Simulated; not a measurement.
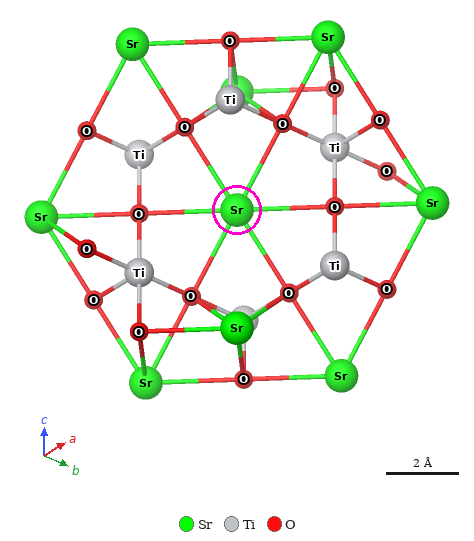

Perfect SrTiO₃. A ball-and-stick model of the atoms within 6.0 Å of one point, in a slice 4.2 Å thick across the line of sight, seen from a free direction.

Computed with an electronic-structure code, DFT, PBEsol, PAW, plane waves. (plane-wave cutoff 420 eV; k-point mesh 1 × 1 × 1; mesh shifted by (0.25, 0.25, 0.25); no spin polarisation) Fermi-Dirac smearing of 0.01 eV. The axes drawn are those of the host's conventional cell.

A strontium atom is taken out (a vacancy) at the ringed place, in charge state 0. The supercell has 40 sites, and the atoms are relaxed at the host's cell.

**Predict the relaxed surroundings of the defect.**

Around the empty Sr site the host had 12 O at 2.75 Å; after relaxation the nearest atoms are 12 O at 2.81 to 2.85 Å, 8 Ti at 3.31 to 3.35 Å. Of the host's atoms, an oxygen atom moves furthest from its site, by 0.10 Å.

The relaxed defect, seen from the same direction:

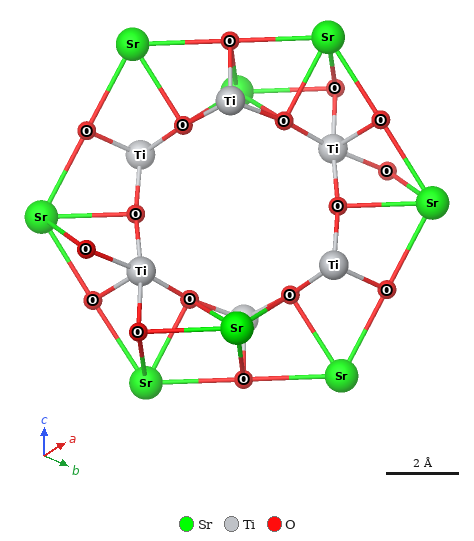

Limits of the set-up: the periodic images lie only 7.8 Å apart, so the values are limited by the cell's size.

Run time: the PBEsol relaxation behind this (39 atoms in its input) needed 4 s (wall time) on one NVIDIA GB200 GPU, with 8 threads of Arm Neoverse V2. The machine was shared, so the time is rough. The program was a development build.
